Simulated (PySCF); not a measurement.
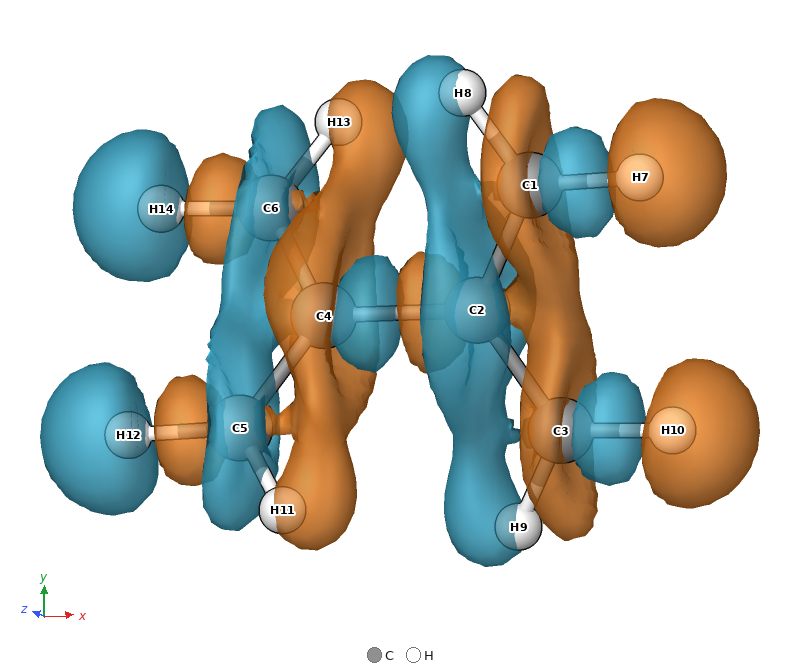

Figure. C6H8, triplet, SMILES `[CH2]C(=C)C([CH2])=C`. Change of the electron density in a uniform field of 0.21 V/Å, surfaces at ±0.002 e/Å³ (light blue: gain, orange: loss).

Method: HF/aug-cc-pVDZ; geometry: GFN2-xTB; program: PySCF. No frequency check shows the geometry to be a minimum. The stability of the open-shell solution wasn't checked. GFN2-xTB doesn't know the spin state, so this open-shell geometry is rough.

The field was applied in both directions; the picture shows the one opposite to the script's first.

**Along which Cartesian direction does the field point?**

Along +x: electrons gather on the −x side, against the field.

**How large is the response?**

The induced dipole is 0.74 D (along the field); α along this axis, from the fields in both directions, is 72 bohr³ (10.7 Å³).

Run time: 36 s on 1 thread of Arm Neoverse N1, on a shared host, peak memory 0.52 GiB.
